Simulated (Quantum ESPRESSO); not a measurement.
# Energy and gap at +3 % biaxial strain: honeycomb GaAs, 1 layer

Method. Quantum ESPRESSO 7.5 driven by ASE, PBE, GBRV ultrasoft, ESM (bc1); atomic heights clamped; cell area 14.180 Å² at zero strain.

```
strain (%)  energy (meV a cell)  gap on the mesh (eV)
        −3                68.82                 1.689
      −1.5                17.26                 1.396
         0                 0.00                 1.096
      +1.5                11.91                 0.823
```

To predict: What are energy and gap at +3 %, and how stiff is the sheet?

**Fit.** About zero, E'' = (17.26 + 11.91 − 2 × 0.00)/1.5² = 12.96 meV per %² and E' = (11.91 − 17.26)/3 = −1.78 meV per %. With E = A K ε², where K = (C11 + C22)/2 + C12 (C11 + C12 for a hexagonal sheet), K = 12.96 × 10/(2 × 14.180) × 16.02 = 73 N/m. The parabola gives E(+3 %) = 0.00 + 3 × (−1.78) + 4.5 × 12.96 = 53.0 meV. Continuing the last slope, the gap is 2 × 0.823 − 1.096 = 0.550 eV.

**Check.** E = 48.6 meV and the gap 0.578 eV. The parabola misses by +4.4 meV, too high, since bonds soften under tension. The gap's line misses by −0.028 eV.

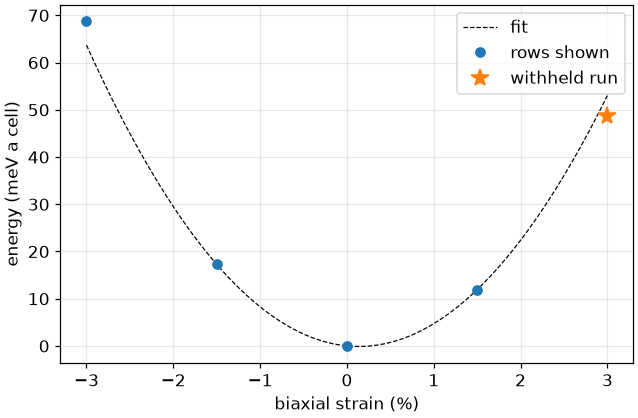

The rows shown, the fit and the withheld run.

**Limits.** Clamped heights stiffen sheets with several planes. Semilocal gap, no spin-orbit coupling.

Run time: 3.2 min on 2 MPI ranks of Intel Xeon 6975P-C (Granite Rapids), shared host (Quantum ESPRESSO, whole script of 5 runs, PBE, GaAs, k-mesh 12×12×1, cutoff 40 Ry).

[Logs are printed without paths, hosts, clocks, repeated set-up lines and the standing remarks that a program may print on its own settings, such as how far it seeks lower states.]
